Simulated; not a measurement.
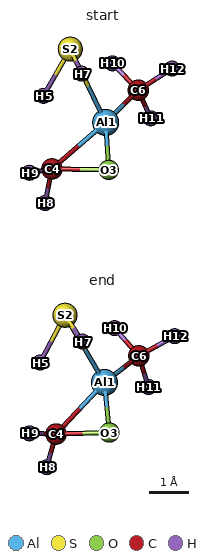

The structure of C$_{2}$H$_{7}$AlOS before (top) and after (bottom) a constrained relaxation, at one scale.

Style: ball-and-stick. Shown from a free direction.

The reaction that was planned forms S2–H5, Al1–C4 and breaks Al1–S2, C4–H5 (atoms numbered from 1 in input order).

Level of theory: RKS PBE0-D4/def2-SVP. Set-up: held fixed: the distance between atoms 2 (S) and 5 (H), the distance between atoms 1 (Al) and 4 (C), the distance between atoms 1 (Al) and 2 (S), the distance between atoms 4 (C) and 5 (H), counting from 1; force threshold 0.04 eV/Å; at most 150 steps.

> What changed between the two?

Over 7 geometry steps the energy falls by 20.2 kJ/mol. Largest force component left free by the constraints: 1.8 eV/Å at the start, 0.025 eV/Å at the end. The atom that moves furthest after the best rigid fit is S2 (0.18 Å). By element the largest moves are S 0.18 Å, Al 0.14 Å, H 0.13 Å, C 0.11 Å, O 0.06 Å. Near-neighbour distances that change, for instance: O3–C4 1.543 → 1.452 Å, Al1–O3 1.678 → 1.742 Å, Al1–C6 1.972 → 1.933 Å, S2–H7 1.329 → 1.353 Å. Bond angles that change, for instance: S2–Al1–C6 104.2° → 113.9°, O3–C4–H8 107.1° → 113.4°, O3–Al1–C6 146.0° → 140.1°.

Timing: the PBE0-D4/def2-SVP run behind this (12 atoms in its input) needed 9.5 s of wall time on 8 threads of Arm Neoverse V2. Launch command: `dft run in.yaml --threads 8 --pin off --events-out ev --progress --plain --max-ram 19148MiB`. The host was shared with other jobs. The program was a development build.
